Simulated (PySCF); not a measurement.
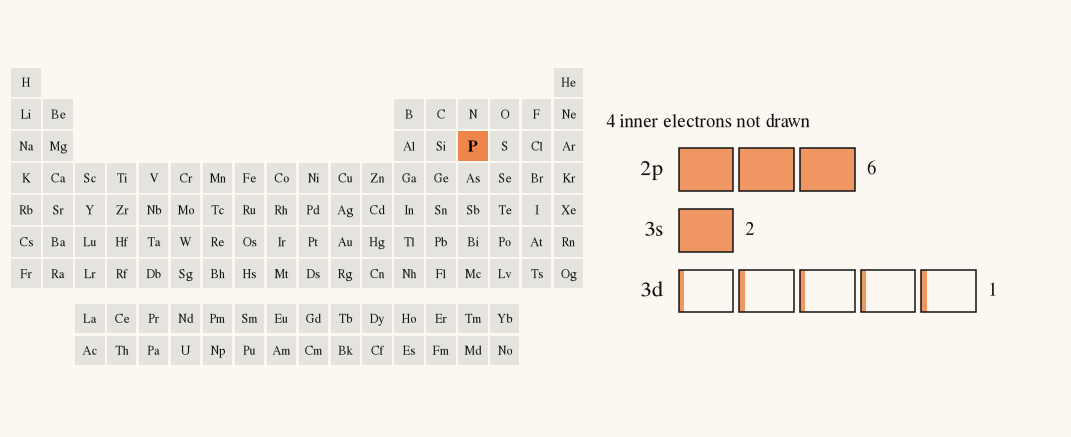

Fig. 1: Left, the place of phosphorus in the periodic table; right, the outer shells of the nominal configuration: a box for each of the 2l + 1 orbitals, shaded by the share of the shell that is filled, with the electron count at the right.

# Atomic calculation, with input and output: P²⁺

System: P²⁺, configuration 1s2 2s2 2p6 3s2 3d1, multiplicity 2.
Method: unrestricted HF, aug-cc-pV(D+d)Z, non-relativistic, point nucleus (PySCF).

The input:
```python
from pyscf import gto, scf, dft, mp, cc
import basis_set_exchange as bse
mol = gto.M(atom="P 0 0 0", charge=2, spin=1, symmetry="D2h",
            basis=gto.basis.parse(bse.get_basis("aug-cc-pV(D+d)Z", elements=["P"], fmt="nwchem")))
mf = scf.UHF(mol)
mf.irrep_nelec = {'Ag': (3, 3), 'B1g': (1, 0), 'B1u': (1, 1), 'B2u': (1, 1), 'B3u': (1, 1)}
mf.kernel()
```

The script is an equivalent of what the driver set up; the driver started from orbitals of its own, so the log can be shorter than this script's would be, and it computed the properties (radii, ⟨L²⟩, response) afterwards. It held the occupations shell by shell, which the script's counts by irreducible representation don't always enforce.

Log (extracts):
```
damping factor = 0
level_shift factor = 0
DIIS = <class 'pyscf.scf.diis.CDIIS'>
diis_start_cycle = 1
diis_space = 10
diis_damp = 0
SCF conv_tol = 1e-09
SCF conv_tol_grad = None
number electrons alpha = 7  beta = 6
cycle= 1 E= -339.130542161541  delta_E= -0.000523  |g|= 0.00722  |ddm|= 0.0364
cycle= 2 E= -339.130595347011  delta_E= -5.32e-05  |g|= 0.00261  |ddm|= 0.011
cycle= 3 E= -339.130603497398  delta_E= -8.15e-06  |g|= 0.000278  |ddm|= 0.00609
cycle= 4 E= -339.130603589265  delta_E= -9.19e-08  |g|= 3.7e-05  |ddm|= 0.000898
cycle= 5 E= -339.130603591005  delta_E= -1.74e-09  |g|= 4.32e-06  |ddm|= 0.000194
cycle= 6 E= -339.130603591042  delta_E= -3.71e-11  |g|= 3.56e-07  |ddm|= 3.97e-05
converged SCF energy = -339.130603591042  <S^2> = 0.75081521  2S+1 = 2.000815
```

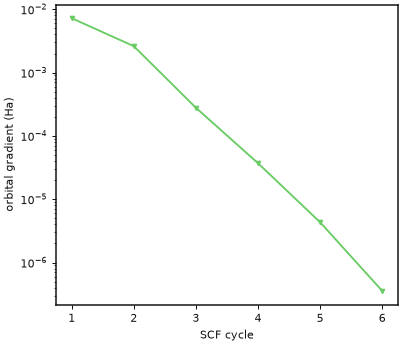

Fig. 2: Convergence: orbital gradient against the SCF cycle. The residual falls at every step. It goes from 0.0072 to 3.6×10⁻⁷ in 6 steps.

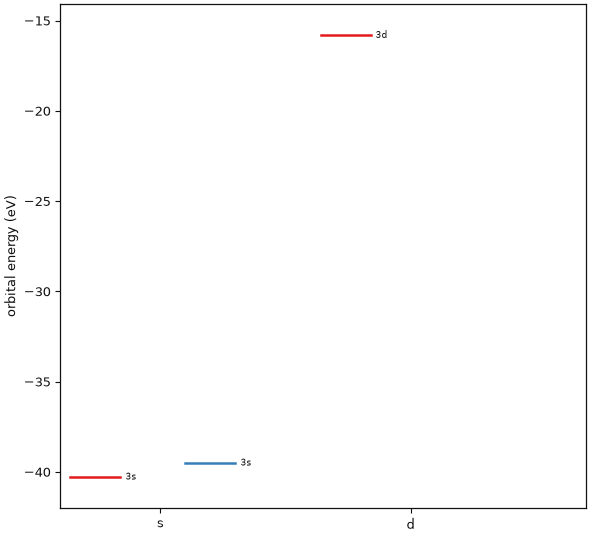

Fig. 3: Orbital energies of the mean field, from the top down to −40.3 eV, by angular momentum, α spin at the left of each column and β at the right; ×n counts the orbitals under one label. Empty levels that the record names by l alone aren't drawn. The highest filled orbital is 3d α at −15.8 eV, the lowest empty one p α at −20.8 eV.

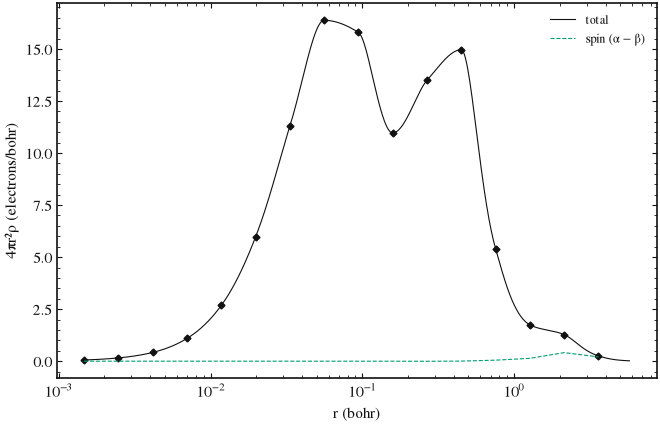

Fig. 4: Spherically averaged radial density 4πr²ρ of the mean field and its spin part; markers are the stored points, which are sparse, and the line is a monotone interpolation between them. The largest stored value is 16.4 electrons/bohr at r = 0.056 bohr. Root-mean-square radii of the shells: 1s 0.120, 2p 0.539, 2s 0.560, 3s 1.86, 3d 2.98 bohr.

Key numbers:

```
                                             quantity                      value
                                              outcome                  converged
                                         total energy        −339.130604 hartree
                                       kinetic energy         338.605264 hartree
−E/T (1 by the virial theorem at the basis-set limit)                     1.0016
                                                 ⟨S²⟩                      0.751
                                                 ⟨L²⟩                       6.00
                                       SCF iterations                          6
                                             hardware  1 CPU thread, shared host
```

Notes:

The driver held the occupations shell by shell, and empty p levels lie below the filled 3d. This is not the ground configuration of the species.
